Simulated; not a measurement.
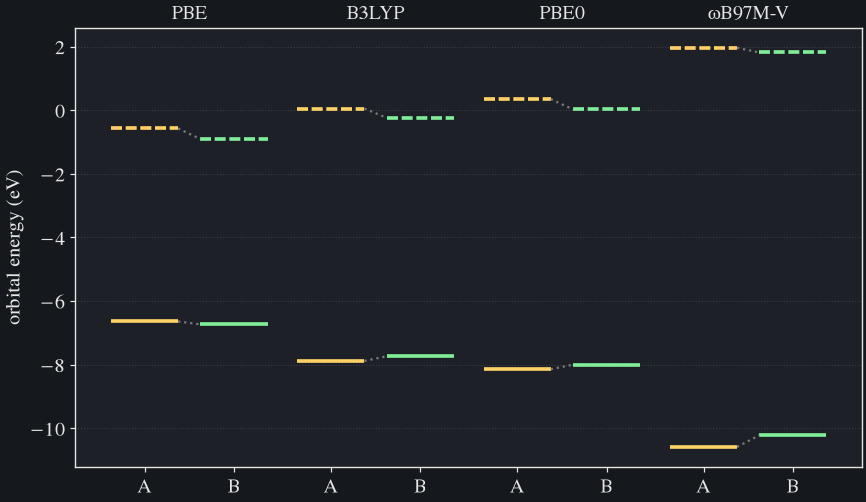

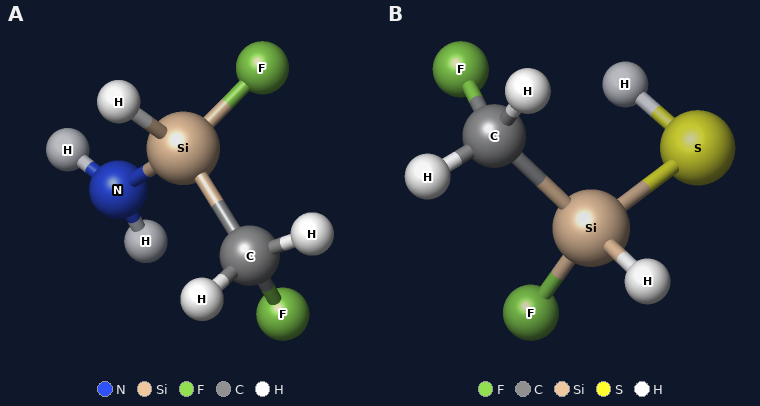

One change: A, CH₅F₂NSi (SMILES N[Si@H](F)CF), becomes B, CH₄F₂SSi (SMILES FC[Si@@H](F)S). NH₂ on Si is replaced by SH. HOMO (solid) and LUMO (dashed) computed in def2-TZVPP at PBE0-D4/def2-TZVP geometries, both minima by their frequencies, gas phase. Empty levels above zero depend strongly on the basis.

Question: What does the change do to HOMO and LUMO?

Answer: PBE: the HOMO falls by 0.09 eV, the LUMO falls by 0.33 eV, and the separation goes from 6.07 to 5.83 eV. B3LYP: the HOMO rises by 0.15 eV, the LUMO falls by 0.29 eV, and the separation goes from 7.94 to 7.49 eV. PBE0: the HOMO rises by 0.15 eV, the LUMO falls by 0.32 eV, and the separation goes from 8.49 to 8.02 eV. ωB97M-V: the HOMO rises by 0.37 eV, the LUMO falls by 0.15 eV, and the separation goes from 12.55 to 12.03 eV.

Question: Do the functionals agree on the effect?

Answer: Not on every direction; the HOMO shift lies between −0.09 and 0.37 eV and the LUMO shift between −0.33 and −0.15 eV, while the separations themselves differ by up to 6.5 eV between functionals.

Known limits of this run: one conformer of each flexible molecule.
